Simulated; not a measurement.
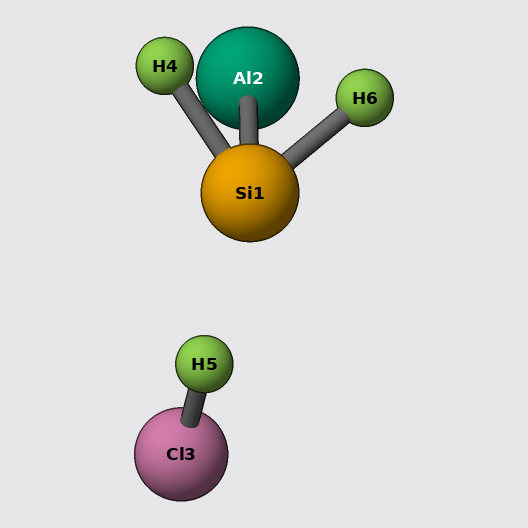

The questions are on Mulliken charges. Charge 0, doublet. The geometry was computed by an optimisation with PBE0-D4/def2-TZVP. No frequency run is at hand to confirm it as a minimum. Properties computed with UKS PBE0-D4/def2-TZVP.

Give the Mulliken charges atom by atom.

| atom | value (e) |
| --- | --- |
| Si1 | −0.23 |
| Al2 | 0.18 |
| Cl3 | −0.28 |
| H4 | 0.03 |
| H5 | 0.26 |
| H6 | 0.03 |

Mulliken values depend strongly on the basis set and can even reverse the polarity of a bond.

Time and hardware: the PBE0-D4/def2-TZVP run behind this (6 atoms in its input) took 77 s on 2 threads of Arm Neoverse V1. The host was shared, and the program was a development build.
